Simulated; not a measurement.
## Run report: ZrS, single-point calculation

ZrS (Fm-3m, 2 atoms in the cell), computed with DFT PBE, scalar-relativistic, plane waves, PAW, no spin polarisation.

It belongs to a series of runs on one base structure; here: volume 17.910 Å³/atom. Figures and captions count atoms from 1; the log counts them from 0 in places.

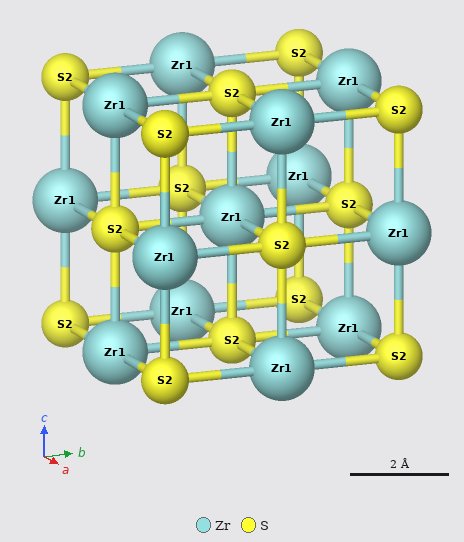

Fig. 1: The structure (ball-and-stick view of the cell 4 times as large as that of the calculation, set on its symmetry axes, seen slightly off an axis; atoms are numbered from 1 in the order of the input). An atom can appear more than once, as a periodic image.

## Input file
```yaml
crystal:
  lattice:
    - [0.0, 2.6163626553, 2.6163626553]
    - [2.6163626553, 0.0, 2.6163626553]
    - [2.6163626553, 2.6163626553, 0.0]
  atoms:
    - { symbol: Zr, position: [0.5, 0.5, 0.5] }
    - { symbol: S, position: [0.0, 0.0, 0.0] }
basis:
  ecutwfc: 420
  ecutrho_ratio: 4
kpoints:
  mp_grid: { grid: [12, 12, 12] }
hamiltonian:
  xc: pbe
scf:
  occupations: { method: gaussian, width: 0.05 }
output:
  forces: true
  stress: true
  eigenvalues: true
```

Machine: 2 threads of Arm Neoverse V2, 24 GiB of memory available, shared host.

Run as:
```bash
dft run input.yaml --threads 2 --pin off --max-ram 2662MiB --backend cpu --events-out ev --progress --plain --runs-dir out
```

## The program's output
```
Engine: dft, aarch64-unknown-linux-gnu
Pseudopotentials: kind: paw
Pseudopotential: Zr, paw, valence charge 12, recommended cutoff 420 eV (normal), Zr.paw
Pseudopotential: S, paw, valence charge 6, recommended cutoff 420 eV (normal), S.paw
Functional definition: PBE
  parameter kappa = 0.804
  parameter beta = 0.06672455060314922
  exchange = pbe_x(kappa = kappa, mu = beta*pi^2/3)
  correlation = pbe_c(beta = beta)
Crystal: 2 atoms, lattice volume = 35.820 Å³
Basis set: ecut = 420 eV, 725 PW (Γ), exchange–correlation on 50×50×50 points (8 copies of the dense FFT grid, shifted against one another)
Bands: 13, of which v1, the nominal top of the filled ones, is band 9 counted from 1 (8 counted from 0)
Symmetry: 48 space group operations
Space group: Fm-3m (ITA 225), of the structure as read, at distance tolerance 3.3e-5 Å
k-points: 72 of 1728
Non-local potential: Zr, projectors of the file, l = 0: 3, l = 1: 2, l = 2: 2, l = 3: 2
Non-local potential: S, projectors of the file, l = 0: 2, l = 1: 2, l = 2: 2
PAW form: soft (Blöchl's): semilocal exchange-correlation on the pseudo side does not see the compensation charge
PAW one-centre angular grid: Zr, 590 points (default); XC on 64 Gauss nodes
PAW one-centre angular grid: S, 110 points (default); XC on 64 Gauss nodes
Initial density: superposition of atomic densities (neutral atoms: chi_scale 0, normalization atom), corrected by the library's trained network
Initial wavefunctions: pseudopotential atomic-orbital guess
Functional: x = pbe(κ = 0.804, μ = 0.2195149727645171), c = pbe(β = 0.06672455060314922)
SCF iter   1: F=—  HF=-5088.683167 eV  |F-HF|=—  |Δ(HF+E_count)|=         —  Δρ=1.42e-3  dr2=3.26e-4  ethr=1.77e-3  ⟨swp⟩=5.3  Hψ=11772  notcnv=0
automatic band count: the SCF goes on with 17 bands, as 13 were too few: the levels above may hold too much charge
preconditioner: auto → Kerker (q_TF=auto, 2.433 Å⁻¹)  [metal: Δε(μ)=0.020 eV  Ē_g=11.509 eV  σ=0.050 eV  W_gap=0.22  n_scr=14 (ndim 8)  ℏωp=19.6 eV  f_vac=0.000  D(μ)=1.86/eV (n_scr^D=14)]
SCF iter   2: F=—  HF=-5088.681043 eV  |F-HF|=—  |Δ(HF+E_count)|=   2.12e-3  Δρ=9.58e-4  dr2=2.80e-4  ethr=1.81e-6  ⟨swp⟩=2.0  Hψ=2311  notcnv=0  defer=46
SCF iter   3: F=—  HF=-5088.681118 eV  |F-HF|=—  |Δ(HF+E_count)|=   7.47e-5  Δρ=3.95e-4  dr2=5.23e-5  ethr=1.56e-6  ⟨swp⟩=2.7  Hψ=1622  notcnv=0  defer=46
SCF iter   4: F=—  HF=-5088.681104 eV  |F-HF|=—  |Δ(HF+E_count)|=   1.37e-5  Δρ=6.18e-5  dr2=1.37e-6  ethr=2.90e-7  ⟨swp⟩=2.4  Hψ=1471  notcnv=0  defer=46
iter 5 did not close the SCF: its close was put off for the readings that it lacked (scf_convergence_deferred on its scf_iter line)
SCF iter   5: F=-5088.681104 eV  HF=-5088.681104 eV  |F-HF|=1.80e-9  |Δ(HF+E_count)|=   2.86e-7  Δρ=1.40e-5  dr2=7.54e-8  ethr=7.62e-9  ⟨swp⟩=1.7  Hψ=1284  notcnv=0  defer=46
SCF iter   6: F=-5088.681104 eV  HF=-5088.681104 eV  |F-HF|=6.22e-10  |Δ(HF+E_count)|=   1.37e-8  Δρ=3.38e-6  dr2=4.07e-9  ethr=4.19e-10  ⟨swp⟩=5.7  Hψ=5356  notcnv=0
SCF 1 converged in 6 iterations: F = -5088.681104 eV  dr2 = 4.07e-9
  greatest PAW one-centre occupation: 0.996 electrons in one spin orbital (limit 2), on the Zr atom at site 0 (counted from 0), in its partial waves of l = 0
```

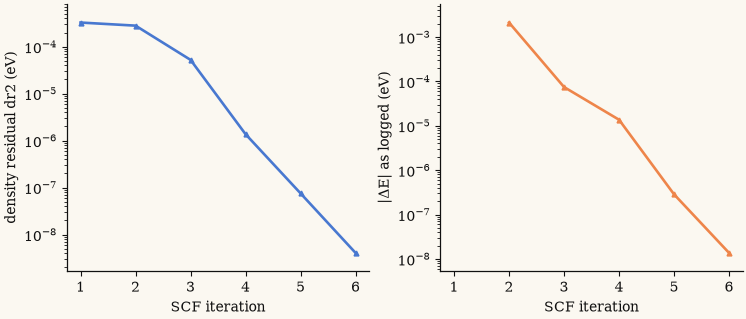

Fig. 2: Convergence of the self-consistent field: density residual dr2 and size of the energy change against the SCF iteration. The residual falls at every step.

```
SCF converged after 6 iterations
Free energy (F): -5088.681104 eV
Harris-Foulkes:  -5088.681104 eV  (|F-HF|=6.22e-10)
Internal energy: -5088.678783 eV  (E = F + TS)
E sigma→0 (E₀):  -5088.679944 eV
Entropy (-TS):   -0.002321 eV (-1.161 meV/atom)
Fermi energy:    14.756982 eV
--- Per-component energies (eV) ---
  E_band       = -69.720890
  E_kinetic    = 444.881636
  E_local      = -693.345303  (includes V_loc(G=0)·N_el)
  E_nonlocal   = 107.750031
  E_hartree    = 218.953851
  E_xc         = -261.069855
  E_vxc        = -281.628446  (∫ρ·V_xc dr)
  E_paw        = -3554.422949  (= ΣΔE_a)
  E_vpaw       = -85.286704  (= ΣTr[D̂ρ^β])
  E_aug_tail   = 0.000027  (compensation charges beyond the density's cutoff)
  E_ewald      = -1351.426222
  E_smearing   = -0.002321  (= −TS)
  E_closure    = -0.000000  (closes the sum)
  Σ components = -5088.681104   (vs F -5088.681104, Δ=0.00e0)
--- Forces (eV/Å), atoms counted from 1 ---
  atom   1  Zr     0.00000000    -0.00000000    -0.00000000
  atom   2  S     -0.00000000     0.00000000    -0.00000000
  max |Σ_I F_I| component: 3.42e-29 eV/Å
--- Stress (GPa, compression-positive) ---
       -0.449409       0.000000       0.000000
        0.000000      -0.449409       0.000000
        0.000000       0.000000      -0.449409
  P = ⅓ Tr σ = -0.4494 GPa (-4.494 kbar)
--- Band table (eV; the first three rows and the last of 72) ---
  k-point 0: bands = ["-35.2005", "-13.1692", "-13.1692", "-13.1692", "-1.1420", "11.2128", "11.2128", "11.2128", "13.4090", "13.4090", "13.4090", "14.0888", "14.0888", "16.7108", "21.9757", "26.9434", "26.9434"]
  k-point 1: bands = ["-35.1986", "-13.1943", "-13.1713", "-13.1713", "-1.0528", "10.6889", "10.8690", "10.8690", "13.5664", "13.5664", "13.6083", "14.5496", "14.5496", "17.1130", "22.2683", "26.3863", "26.6114"]
  k-point 2: bands = ["-35.1937", "-13.2619", "-13.1770", "-13.1770", "-0.8009", "9.6379", "10.2217", "10.2217", "13.9219", "13.9478", "13.9478", "15.6220", "15.6220", "18.0741", "22.8595", "25.5108", "25.6234"]
  k-point 71: bands = ["-35.1647", "-13.3647", "-13.3647", "-13.2974", "0.0167", "8.6117", "8.8221", "8.8221", "14.8028", "14.8028", "16.5776", "17.1580", "17.1753", "22.4832", "22.9338", "22.9338", "23.2344"]
```

## Key numbers

| quantity | value |
| --- | --- |
| outcome | converged |
| space group (tolerance 0.01 Å) | Fm-3m (225) |
| electrons treated | 18 |
| free energy | −5088.6811 eV |
| Fermi energy | 14.757 eV |
| gap on the k-point mesh | none (metallic) |
| pressure | −0.45 GPa |
| largest force (length of the vector) | under 0.001 eV/Å |
| wall time | 1.5 s (CPU time 2.6 s) |
| peak memory | 0.33 GiB |
